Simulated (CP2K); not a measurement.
# Core excitations of ethyl trifluoroacetate at the O K edge

The O K edge of one free molecule of ethyl trifluoroacetate (C₄H₅F₃O₂), computed by linear-response time-dependent DFT in CP2K (PBE with 45 % exact exchange, aug-cc-pVDZ basis) at a relaxed geometry; the core level is corrected by the GW2X method. Each line is drawn as a Gaussian of 0.6 eV full width. Dashed lines mark the ionisation thresholds.

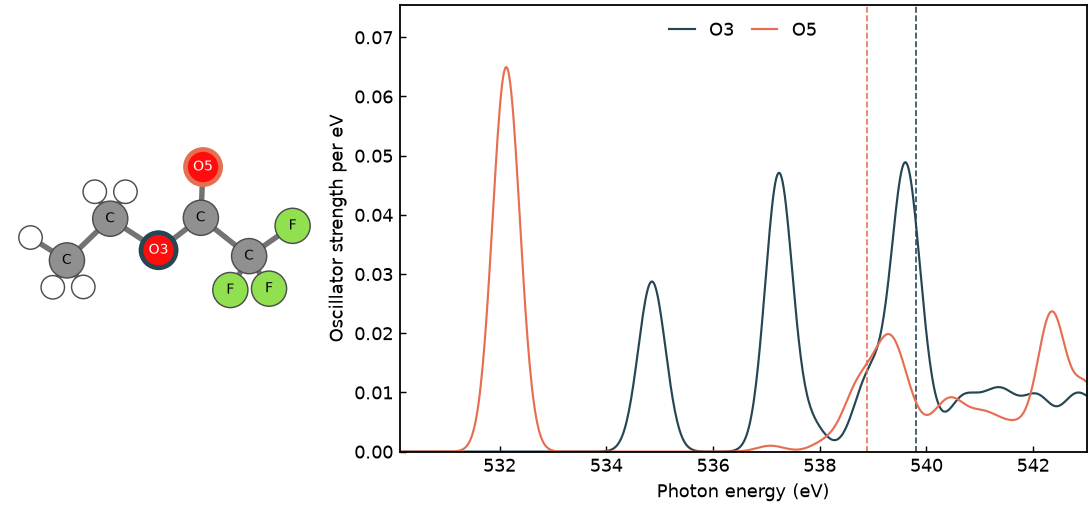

The first maxima lie at 532.1 eV for O5 (bonded to C) and 534.9 eV for O3 (bonded to two C). The level of O3 is the deepest: its ionisation energy, 539.8 eV, exceeds that of O5 by 0.9 eV. Vibrations and relativity are left out; lines and thresholds can be off by up to about 3 eV. Lines above the threshold stand for a continuum and depend on the basis set.

Measured cost: 55 s on 2 threads of Arm Neoverse V1, shared host (CP2K, core-level spectrum, PBEh(45%), all-electron, C4H5F3O2, 14 atoms, basis aug-cc-pVDZ).
